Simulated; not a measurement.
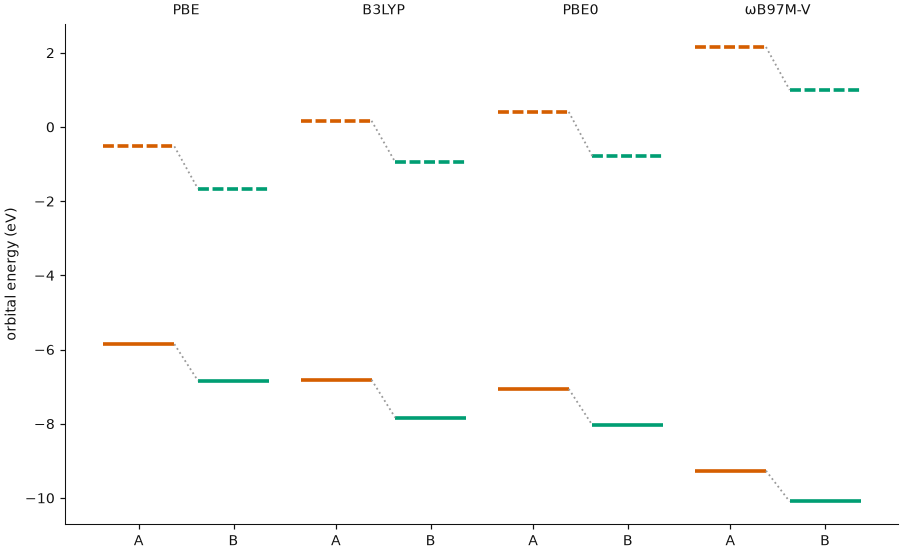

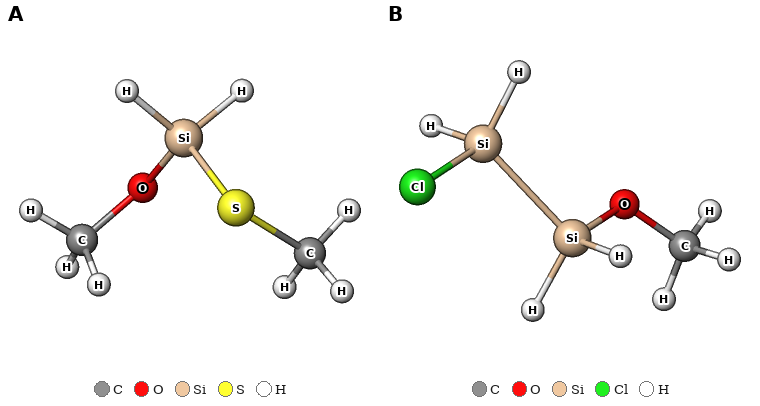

One change: A, C₂H₈OSSi (SMILES CO[SiH2]SC), becomes B, CH₇ClOSi₂ (SMILES CO[SiH2][SiH2]Cl). CH₃S (bound through S) on Si is replaced by SiH₂Cl (bound through Si). HOMO (solid) and LUMO (dashed) computed in def2-TZVPP at PBE0-D4/def2-TZVP geometries, both minima by their frequencies, gas phase. Empty levels above zero depend strongly on the basis.

What does the change do to HOMO and LUMO?

PBE: the HOMO falls by 0.99 eV, the LUMO falls by 1.15 eV, and the separation goes from 5.33 to 5.17 eV. B3LYP: the HOMO falls by 1.02 eV, the LUMO falls by 1.11 eV, and the separation goes from 6.98 to 6.89 eV. PBE0: the HOMO falls by 0.98 eV, the LUMO falls by 1.20 eV, and the separation goes from 7.47 to 7.25 eV. ωB97M-V: the HOMO falls by 0.83 eV, the LUMO falls by 1.16 eV, and the separation goes from 11.42 to 11.09 eV.

Do the functionals agree on the effect?

They agree on the direction for both levels; the HOMO shift lies between −1.02 and −0.83 eV and the LUMO shift between −1.20 and −1.11 eV, while the separations themselves differ by up to 6.1 eV between functionals.

Known limits of this run: one conformer of each flexible molecule.
